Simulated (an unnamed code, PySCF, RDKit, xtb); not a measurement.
# Which structure has the formula BSnNH6OF+?, part 2 of 2

Task: start from the formula BSnNH6OF+ (charge +1), draw up candidate structures, narrow them down in stages, and characterise the one that lies lowest at 298.15 K.

xtb, the unnamed code and PySCF; isolated molecules.

**10. Last filter: a higher level**

Single points at CCSD(T)/def2-SVP + MP2/def2-TZVPP - MP2/def2-SVP on the refined geometries decide the order.

c555a, CCSD(T)/def2-SVP:

The input, input.yaml:

```yaml
crystal:
  periodic: [false, false, false]
  atoms:
    - symbol: B
      position_ang: [0.941964, -0.498056, 1.641662]
    - symbol: F
      position_ang: [1.894816, 0.254507, 2.158254]
    - symbol: N
      position_ang: [-0.373969, 0.347665, 1.386337]
    - symbol: O
      position_ang: [0.906255, -1.746776, 1.325830]
    - symbol: Sn
      position_ang: [2.265589, -3.359868, 1.410920]
    - symbol: H
      position_ang: [-0.733614, 0.761018, 2.258653]
    - symbol: H
      position_ang: [-1.111257, -0.242523, 0.980685]
    - symbol: H
      position_ang: [-0.200051, 1.135159, 0.745466]
    - symbol: H
      position_ang: [2.329652, -3.759866, -0.240745]
    - symbol: H
      position_ang: [3.648644, -2.622379, 2.077700]
    - symbol: H
      position_ang: [1.391485, -4.409551, 2.423937]
basis:
  gaussian: {orbitals: def2-SVP}
total_charge: 1
correlation: {method: ccsd_t, frozen_orbitals: {F: 1, Sn: 4, O: 1, B: 1, "N": 1, H: 0}}
```

Command:

```bash
dft run input.yaml --threads 2 --pin off --max-ram 4350MiB --events-out events.jsonl --progress --plain --runs-dir runs
```

What it wrote (excerpt; [...] marks lines left out):

```text
Warning: RAYON_NUM_THREADS=2 ignored (pool sized by the plan → 2); use --threads N
Functional definition: HF
  name "HF"
[...]
1190 factors; integrals over basis functions are off by at most 9.0e-4 eV
[...]
mean field -12789.55787471 eV, -470.0075828220 hartree, gradient 1.3e-6 eV, S^2 0.000000; 0 other end points of the search recorded, 0 dependent functions left out
8 core orbitals not correlated: weight in the atoms' cores, before any rotation towards them, 1.000 or more for the frozen orbitals, at most 0.000 for the correlated occupied ones
reference -12789.55787471 eV, -470.0075828220 hartree; 20, 20 occupied and 84, 84 virtual orbitals, 1190 factors
second order -19.99235998 eV of doubles, -0.00000000 eV of singles
cycle   1  -20.44422089 eV  change   -4.5e-1 eV  update   1.1e-1
[...]
cycle   9  -21.11813899 eV  change   -1.5e-5 eV  update   1.6e-5
perturbative correction -0.48927395 eV, -0.0179804861 hartree
Total energy: -12811.16528766 eV, -470.8016406016 hartree
```

Run time: 21 s. Hardware: 2 threads of Arm Neoverse V1, shared host; peak memory 0.66 GiB.

**11. c555a at MP2/def2-TZVPP**

Changes to input.yaml since step 10:

```diff
@@ -26,4 +26,7 @@
 basis:
-  gaussian: {orbitals: def2-SVP}
+  gaussian:
+    orbitals: def2-TZVPP
+correlation:
+  method: mp2
+  frozen_orbitals: {F: 1, Sn: 4, O: 1, B: 1, "N": 1, H: 0}
 total_charge: 1
-correlation: {method: ccsd_t, frozen_orbitals: {F: 1, Sn: 4, O: 1, B: 1, "N": 1, H: 0}}
```

Command:

```bash
dft run input.yaml --threads 2 --pin off --max-ram 4350MiB --events-out events.jsonl --progress --plain --runs-dir runs
```

What it wrote (excerpt; [...] marks lines left out):

```text
Warning: RAYON_NUM_THREADS=2 ignored (pool sized by the plan → 2); use --threads N
[... 2 set-up lines as earlier in the session ...]
[...]
1717 factors; integrals over basis functions are off by at most 1.3e-3 eV
[...]
mean field -12798.28426281 eV, -470.3282716698 hartree, gradient 2.5e-6 eV, S^2 0.000000; 0 other end points of the search recorded, 0 dependent functions left out
8 core orbitals not correlated: weight in the atoms' cores, before any rotation towards them, 1.000 or more for the frozen orbitals, at most 0.000 for the correlated occupied ones
reference -12798.28426281 eV, -470.3282716698 hartree; 20, 20 occupied and 230, 230 virtual orbitals, 1717 factors
second order -30.37769441 eV of doubles, -0.00000000 eV of singles
Total energy: -12828.66195723 eV, -471.4446313487 hartree
```

It took 7.8 s on 2 threads of Arm Neoverse V1, shared host; peak memory 0.66 GiB.

**12. c832a at CCSD(T)/def2-SVP**

The input, input.yaml:

```yaml
crystal:
  periodic: [false, false, false]
  atoms:
    - {symbol: B, position_ang: [-1.628816, -0.852339, 2.015083]}
    - {symbol: F, position_ang: [-0.686608, -1.001390, 2.921880]}
    - {symbol: "N", position_ang: [-1.799432, 0.523728, 1.434369]}
    - {symbol: O, position_ang: [-2.402764, -1.808513, 1.515048]}
    - {symbol: Sn, position_ang: [-0.636151, 0.741970, -0.528643]}
    - {symbol: H, position_ang: [-2.293595, -2.700664, 1.878734]}
    - {symbol: H, position_ang: [-1.482582, 1.252015, 2.083803]}
    - {symbol: H, position_ang: [-2.784504, 0.707124, 1.211874]}
    - {symbol: H, position_ang: [0.534937, -0.456579, -0.245994]}
    - {symbol: H, position_ang: [-0.154583, 2.363579, -0.373336]}
    - {symbol: H, position_ang: [-1.890334, 0.377644, -1.613064]}
basis:
  gaussian: {orbitals: def2-SVP}
total_charge: 1
correlation: {method: ccsd_t, frozen_orbitals: {F: 1, Sn: 4, O: 1, B: 1, "N": 1, H: 0}}
```

Command:

```bash
dft run input.yaml --threads 2 --pin off --max-ram 4350MiB --events-out events.jsonl --progress --plain --runs-dir runs
```

What it wrote (excerpt; [...] marks lines left out):

```text
Warning: RAYON_NUM_THREADS=2 ignored (pool sized by the plan → 2); use --threads N
[... 2 set-up lines as earlier in the session ...]
[...]
1191 factors; integrals over basis functions are off by at most 1.2e-3 eV
[...]
mean field -12789.37959781 eV, -470.0010312667 hartree, gradient 1.9e-6 eV, S^2 0.000000; 0 other end points of the search recorded, 0 dependent functions left out
8 core orbitals not correlated: weight in the atoms' cores, before any rotation towards them, 1.000 or more for the frozen orbitals, at most 0.000 for the correlated occupied ones
reference -12789.37959781 eV, -470.0010312667 hartree; 20, 20 occupied and 84, 84 virtual orbitals, 1191 factors
second order -19.99382678 eV of doubles, -0.00000000 eV of singles
cycle   1  -20.49899747 eV  change   -5.1e-1 eV  update   1.0e-1
[...]
cycle   9  -21.13744978 eV  change   -1.7e-5 eV  update   1.7e-5
perturbative correction -0.48603446 eV, -0.0178614370 hartree
Total energy: -12811.00308205 eV, -470.7956796557 hartree
```

Wall time 21 s (2 threads of Arm Neoverse V1, shared host); peak memory 0.67 GiB.

**13. Putting it together**

Energies in kcal/mol from c555a; G adds the thermal terms to the CCSD(T)/def2-SVP + MP2/def2-TZVPP - MP2/def2-SVP energy. The columns left of the relaxed level are at the tight-binding geometries.

```
label               SMILES     spin  GFN2-xTB  HF/STO-3G  r2SCAN-D4/def2-SVP  B3LYP-D3(BJ)/def2-SVP  HF/def2-SVP  MP2/def2-SVP  CCSD(T)/def2-SVP + MP2/def2-TZVPP - MP2/def2-SVP    G  share at equilibrium     T1
c555a  [NH3+]B(F)[O][SnH3]  singlet       0.0        0.0                 0.0                    0.0          0.0           0.0                                               0.0  0.0                96.2 %  0.012
c832a    OB(F)[NH2+][SnH3]  singlet       6.1       -2.8                 2.2                    2.2          4.1           4.1                                               2.9  1.9                 3.8 %  0.011
c658b     NB(F)[OH+][SnH3]  singlet       2.0        9.1                 7.3                    6.3          5.6           8.6                                               7.3  6.3               < 0.1 %  0.011
```

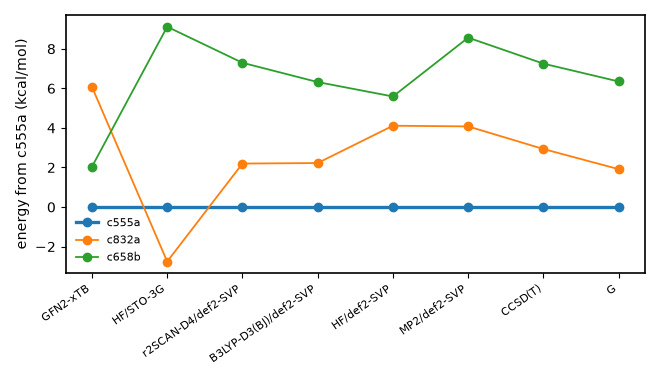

The finalists at each level, measured from c555a.

Lowest found: c555a, `[NH3+]B(F)[O][SnH3]`, a singlet of point group Cs. Bond lengths: B1–F2 1.320 Å, B1–N3 1.585 Å, B1–O4 1.289 Å, O4–Sn5 2.111 Å, N3–H6 1.030 Å, N3–H7 1.028 Å, N3–H8 1.030 Å, Sn5–H9 1.701 Å, Sn5–H10 1.703 Å, Sn5–H11 1.701 Å. Some angles: F2–B1–N3 111.0°, F2–B1–O4 132.0°, N3–B1–O4 117.0°, B1–O4–Sn5 135.5°, B1–N3–H6 111.6°, B1–N3–H7 110.7°, B1–N3–H8 111.6°, O4–Sn5–H9 99.5°, O4–Sn5–H10 102.0°, O4–Sn5–H11 99.5°.

```xyz
11

B     0.9420   -0.4981    1.6417
F     1.8948    0.2545    2.1583
N    -0.3740    0.3477    1.3863
O     0.9063   -1.7468    1.3258
Sn    2.2656   -3.3599    1.4109
H    -0.7336    0.7610    2.2587
H    -1.1113   -0.2425    0.9807
H    -0.2001    1.1352    0.7455
H     2.3297   -3.7599   -0.2407
H     3.6486   -2.6224    2.0777
H     1.3915   -4.4096    2.4239
```

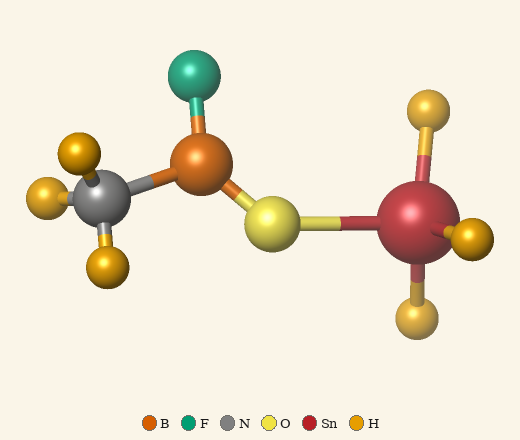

The lowest structure found, seen from a chosen angle (boron orange, fluorine teal, nitrogen grey, oxygen yellow, tin red, hydrogen amber).

**14. Density, orbitals and dipole (PBE0/def2-SVPD)**

The input, input.yaml:

```yaml
crystal:
  periodic: [false, false, false]
  atoms:
    - {symbol: B, position_ang: [0.941964, -0.498056, 1.641662]}
    - {symbol: F, position_ang: [1.894816, 0.254507, 2.158254]}
    - {symbol: "N", position_ang: [-0.373969, 0.347665, 1.386337]}
    - {symbol: O, position_ang: [0.906255, -1.746776, 1.325830]}
    - {symbol: Sn, position_ang: [2.265589, -3.359868, 1.410920]}
    - {symbol: H, position_ang: [-0.733614, 0.761018, 2.258653]}
    - {symbol: H, position_ang: [-1.111257, -0.242523, 0.980685]}
    - {symbol: H, position_ang: [-0.200051, 1.135159, 0.745466]}
    - {symbol: H, position_ang: [2.329652, -3.759866, -0.240745]}
    - {symbol: H, position_ang: [3.648644, -2.622379, 2.077700]}
    - {symbol: H, position_ang: [1.391485, -4.409551, 2.423937]}
basis:
  gaussian:
    orbitals: def2-SVPD
total_charge: 1
hamiltonian:
  xc: {name: PBE0}
output: {forces: true, orbitals: {seedname: orbitals}}
```

Command:

```bash
dft run input.yaml --threads 2 --pin off --max-ram 4350MiB --events-out events.jsonl --progress --plain --runs-dir runs
```

What it wrote (excerpt; [...] marks lines left out):

```text
Warning: RAYON_NUM_THREADS=2 ignored (pool sized by the plan → 2); use --threads N
Functional definition: PBE0
  name "PBE0"
[...]
1735 factors; integrals over basis functions are off by at most 8.9e-4 eV
[...]
mean field -12844.36856474 eV, -472.0218385286 hartree, gradient 7.5e-6 eV, S^2 0.000000; 0 other end points of the search recorded, 0 dependent functions left out
[...]
Atom 6 at    -1.111257    -0.242523     0.980685 Å, force     0.130593     0.098963     0.070582 eV/Å
Atom 7 at    -0.200051     1.135159     0.745466 Å, force    -0.032409    -0.138237     0.124827 eV/Å
Atom 8 at     2.329652    -3.759866    -0.240745 Å, force    -0.007462     0.029760     0.084136 eV/Å
Atom 9 at     3.648644    -2.622379     2.077700 Å, force    -0.075298    -0.030550    -0.034004 eV/Å
Atom 10 at     1.391485    -4.409551     2.423937 Å, force     0.039893     0.062453    -0.050284 eV/Å
Dipole moment:    -1.275096     1.269777    -0.138050 e Å
```

Run time: 6.6 s. Hardware: 2 threads of Arm Neoverse V1, shared host; peak memory 0.49 GiB.

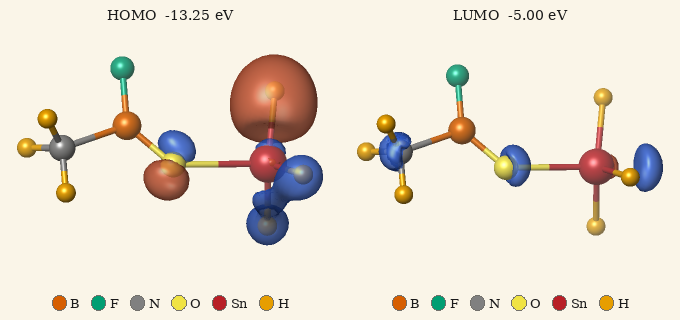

Frontier orbitals of this run, surfaces at ±0.2 Å^-3/2.

**15. Frequencies after a tight-binding relaxation (GFN2-xTB)**

The input, start.xyz:

```xyz
11
c555a
B      0.941964    -0.498056     1.641662
F      1.894816     0.254507     2.158254
N     -0.373969     0.347665     1.386337
O      0.906255    -1.746776     1.325830
Sn     2.265589    -3.359868     1.410920
H     -0.733614     0.761018     2.258653
H     -1.111257    -0.242523     0.980685
H     -0.200051     1.135159     0.745466
H      2.329652    -3.759866    -0.240745
H      3.648644    -2.622379     2.077700
H      1.391485    -4.409551     2.423937
```

Command:

```bash
xtb start.xyz --gfn 2 --ohess tight --chrg 1
```

What it wrote (excerpt; [...] marks lines left out):

```text
[...]
         ::                     SUMMARY                     ::
         :::::::::::::::::::::::::::::::::::::::::::::::::::::
         :: total energy             -17.793230719759 Eh    ::
         :: gradient norm              0.000146843878 Eh/a0 ::
         :: HOMO-LUMO gap              5.888102047457 eV    ::
         ::.................................................::
         :: SCC energy               -17.907213207715 Eh    ::
         :: -> isotropic ES            0.164385431921 Eh    ::
         :: -> anisotropic ES         -0.011713975428 Eh    ::
         :: -> anisotropic XC         -0.001408040799 Eh    ::
         :: -> dispersion             -0.004558858561 Eh    ::
         :: repulsion energy           0.113982487956 Eh    ::
         :: add. restraining           0.000000000000 Eh    ::
         :: total charge               1.000000000000 e     ::
         :::::::::::::::::::::::::::::::::::::::::::::::::::::
[...]
          | TOTAL ENERGY              -17.793230719760 Eh   |
          | TOTAL ENTHALPY            -17.718137281028 Eh   |
          | TOTAL FREE ENERGY         -17.762881912046 Eh   |
          | GRADIENT NORM               0.000146830978 Eh/α |
[...]
```

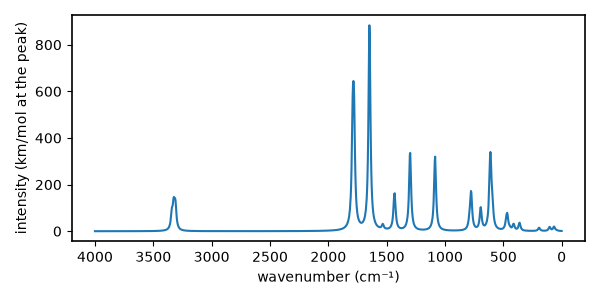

Harmonic infrared spectrum, unscaled, lines broadened by 10 cm⁻¹.

**16. Electronic excitations (TD-B3LYP/def2-SVPD)**

An in-house driver calls PySCF's response routines at TD-B3LYP/def2-SVPD; it has no typed input.

What it wrote:

```text
coarse grid: 43640 points
cycle   1  E = -469.5451813591  dE = -2.000e+01  |g| = 3.199e+00  |ddm| = 1.635e+01
cycle   2  E = -380.8166590699  dE =  8.873e+01  |g| = 1.234e+01  |ddm| = 7.541e+01
cycle   3  E = -472.2215674473  dE = -9.140e+01  |g| = 7.914e-01  |ddm| = 7.795e+01
cycle   4  E = -472.2001819480  dE =  2.139e-02  |g| = 9.572e-01  |ddm| = 2.161e+00
cycle   5  E = -472.3701206352  dE = -1.699e-01  |g| = 1.154e-01  |ddm| = 1.038e+00
cycle   6  E = -472.3723522924  dE = -2.232e-03  |g| = 5.924e-02  |ddm| = 1.856e-01
cycle   7  E = -472.3729843368  dE = -6.320e-04  |g| = 1.360e-02  |ddm| = 6.096e-02
cycle   8  E = -472.3730144059  dE = -3.007e-05  |g| = 4.062e-03  |ddm| = 1.615e-02
cycle   9  E = -472.3730172762  dE = -2.870e-06  |g| = 1.105e-03  |ddm| = 5.296e-03
final grid: 91288 points
cycle  10  E = -472.3729911595  dE =  1.249e-07  |g| = 1.486e-03  |ddm| = 5.062e-03
cycle  11  E = -472.3729907778  dE =  3.817e-07  |g| = 2.067e-03  |ddm| = 2.984e-03
cycle  12  E = -472.3729915749  dE = -7.971e-07  |g| = 2.265e-04  |ddm| = 1.723e-03
cycle  13  E = -472.3729915847  dE = -9.750e-09  |g| = 2.159e-05  |ddm| = 2.067e-04
cycle  14  E = -472.3729915848  dE = -9.470e-11  |g| = 4.378e-06  |ddm| = 3.498e-05
converged SCF energy = -472.3729915848

Static polarisability (au): isotropic 60.575, principal 54.318 57.977 69.432

Singlet excitations
state   eV       nm        f      main configurations
  1   6.7995    182.3   0.01415   H->L 0.90, H->L+1 0.09
  2   6.8110    182.0   0.00093   H-1->L 0.89, H-1->L+1 0.10
  3   7.6227    162.7   0.00454   H->L+1 0.84, H->L 0.09
  4   7.6457    162.2   0.00019   H-1->L+1 0.87, H-1->L 0.10
  5   7.7542    159.9   0.00022   H->L+2 0.82, H-2->L+2 0.16
  6   8.0071    154.8   0.11240   H-2->L 0.94
  7   8.1118    152.8   0.07575   H-1->L+2 0.92
  8   8.2918    149.5   0.11609   H->L+3 0.78

Triplet excitations (Tamm-Dancoff, eV): 6.4087 6.4207 6.7681
```

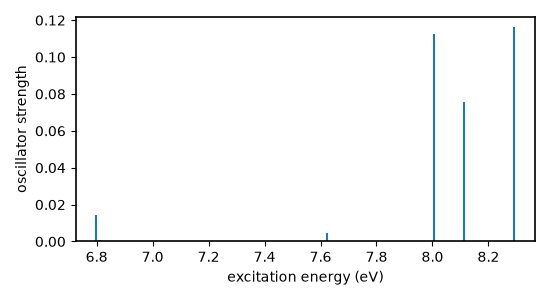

Vertical excitations as sticks.

The roots found:

```
excited state  energy (eV)  strength
            1        6.800    0.0141
            2        6.811    0.0009
            3        7.623    0.0045
            4        7.646    0.0002
            5        7.754    0.0002
            6        8.007    0.1124
            7        8.112    0.0757
            8        8.292    0.1161
```

**17. One electron fewer at the same geometry (PBE0/def2-SVPD)**

Changes to input.yaml since step 14:

```diff
@@ -1 +1,4 @@
+basis:
+  gaussian:
+    orbitals: def2-SVPD
 crystal:
@@ -14,8 +17,7 @@
     - {symbol: H, position_ang: [1.391485, -4.409551, 2.423937]}
-basis:
-  gaussian:
-    orbitals: def2-SVPD
-total_charge: 1
+total_charge: 2
+magnetization:
+  spin_polarized: true
+  initial_magnetization: 1
 hamiltonian:
   xc: {name: PBE0}
-output: {forces: true, orbitals: {seedname: orbitals}}
```

Command:

```bash
dft run input.yaml --threads 2 --pin off --max-ram 4350MiB --events-out events.jsonl --progress --plain --runs-dir runs
```

What it wrote (excerpt; [...] marks lines left out):

```text
Warning: RAYON_NUM_THREADS=2 ignored (pool sized by the plan → 2); use --threads N
[... 2 set-up lines as earlier in the session ...]
[...]
1503 factors; their error is unknown
[...]
mean field -12828.92010796 eV, -471.4541182133 hartree, gradient 7.8e-6 eV, S^2 0.766678; 5 other end points of the search recorded, 0 dependent functions left out
reference -12828.92014898 eV, -471.4541197205 hartree; 28, 27 occupied and 138, 139 virtual orbitals, 1503 factors
Total energy: -12828.92014898 eV, -471.4541197205 hartree
```

It took 63 s on 2 threads of Arm Neoverse V1, shared host; peak memory 0.83 GiB.

Difference from the parent: 15.45 eV.

**18. One electron more at the same geometry (PBE0/def2-SVPD)**

Changes to input.yaml since step 17:

```diff
@@ -1,4 +1 @@
-basis:
-  gaussian:
-    orbitals: def2-SVPD
 crystal:
@@ -17,3 +14,5 @@
     - {symbol: H, position_ang: [1.391485, -4.409551, 2.423937]}
-total_charge: 2
+basis:
+  gaussian:
+    orbitals: def2-SVPD
 magnetization:
@@ -22,2 +21,4 @@
 hamiltonian:
-  xc: {name: PBE0}
+  xc: pbe0
+scf:
+  lower_state_search: "off"
```

Command:

```bash
dft run input.yaml --threads 2 --pin off --max-ram 4350MiB --events-out events.jsonl --progress --plain --runs-dir runs
```

What it wrote (excerpt; [...] marks lines left out):

```text
Warning: RAYON_NUM_THREADS=2 ignored (pool sized by the plan → 2); use --threads N
[... 2 set-up lines as earlier in the session ...]
[...]
1503 factors; their error is unknown
[...]
mean field -12848.03062974 eV, -472.1564169351 hartree, gradient 7.9e-6 eV, S^2 0.751325; 0 other end points of the search recorded, 0 dependent functions left out
reference -12848.03067999 eV, -472.1564187818 hartree; 29, 28 occupied and 137, 138 virtual orbitals, 1503 factors
Total energy: -12848.03067999 eV, -472.1564187818 hartree
Checks for a lower state left out: stability, starts, cluster_reference, orbital_swaps, neighbouring_geometries, increment
```

It took 6.3 s on 2 threads of Arm Neoverse V1, shared host; peak memory 0.5 GiB.

Parent less the species with the added electron: 3.66 eV.

**19. The triplet at the same geometry (PBE0/def2-SVPD)**

Changes to input.yaml since step 18:

```diff
@@ -17,8 +17,7 @@
     orbitals: def2-SVPD
+total_charge: 1
+hamiltonian:
+  xc: pbe0
 magnetization:
   spin_polarized: true
-  initial_magnetization: 1
-hamiltonian:
-  xc: pbe0
-scf:
-  lower_state_search: "off"
+  initial_magnetization: 2
```

Command:

```bash
dft run input.yaml --threads 2 --pin off --max-ram 4350MiB --events-out events.jsonl --progress --plain --runs-dir runs
```

What it wrote (excerpt; [...] marks lines left out):

```text
Warning: RAYON_NUM_THREADS=2 ignored (pool sized by the plan → 2); use --threads N
[... 2 set-up lines as earlier in the session ...]
[...]
1503 factors; their error is unknown
[...]
mean field -12837.78306429 eV, -471.7798258507 hartree, gradient 5.2e-6 eV, S^2 2.006838; 14 other end points of the search recorded, 0 dependent functions left out
reference -12837.78311439 eV, -471.7798276919 hartree; 29, 27 occupied and 137, 139 virtual orbitals, 1503 factors
Total energy: -12837.78311439 eV, -471.7798276919 hartree
```

Run time: 74 s. Hardware: 2 threads of Arm Neoverse V1, shared host; peak memory 0.84 GiB.

It lies 6.59 eV above the singlet.

**20. Outcome**

The summary covers parts 1 to 2.

```
                                                        quantity                                                                                  value
                                          lowest structure found                                                       [NH3+]B(F)[O][SnH3], singlet, Cs
                                                   next finalist                                   OB(F)[NH2+][SnH3], singlet, 1.9 kcal/mol higher in G
                       share at equilibrium, among the finalists                                                                                 96.2 %
                                                          funnel  120 starts, 106 minima at GFN2-xTB, 11 screening runs, 3 rescued, 6 relaxed, 3 ranked
harmonic wavenumbers, lowest and highest (B3LYP-D3(BJ)/def2-SVP)                                                                      13i and 3510 cm⁻¹
                             rotational constants, same geometry                                                            0.2684, 0.0323, 0.0294 cm⁻¹
                                    HOMO energy (PBE0/def2-SVPD)                                                                              -13.25 eV
                                    LUMO energy (PBE0/def2-SVPD)                                                                               -5.00 eV
                                  HOMO–LUMO gap (PBE0/def2-SVPD)                                                                                8.25 eV
                          lowest excitation (TD-B3LYP/def2-SVPD)                                                                    6.80 eV (f = 0.014)
                    strongest of the states computed, same level                                                                    8.29 eV (f = 0.116)
             lowest triplet excitation, same level, Tamm-Dancoff                                                                                6.41 eV
                                      vertical ionisation energy                                                                               15.45 eV
                  vertical recombination energy (electron added)                                                                                3.66 eV
                                   vertical triplet less singlet                                                                               +6.59 eV
```

In words: `[NH3+]B(F)[O][SnH3]` comes out lowest. The margin, 1.9 kcal/mol, is modest. r2SCAN-D4/def2-SVP, B3LYP-D3(BJ)/def2-SVP, HF/def2-SVP and MP2/def2-SVP already put its bonding pattern lowest among the structures in one piece; GFN2-xTB favours the singlet [NH3][SnH].[OH][BH][F] ‡ (c696b, not a finalist); HF/STO-3G favours the singlet OB(F)[NH2+][SnH3] (c832b, not a finalist). Spin-orbit coupling, which matters for elements this heavy, is left out. The search is not exhaustive (a finite list of starts, one conformer a finalist), so a lower isomer can't be ruled out. Patterns outside the rules of the enumeration were met only by chance.

‡ marks the bonded skeleton alone, with all bonds drawn single: no Lewis structure was assigned that passes a check against the bond lengths.
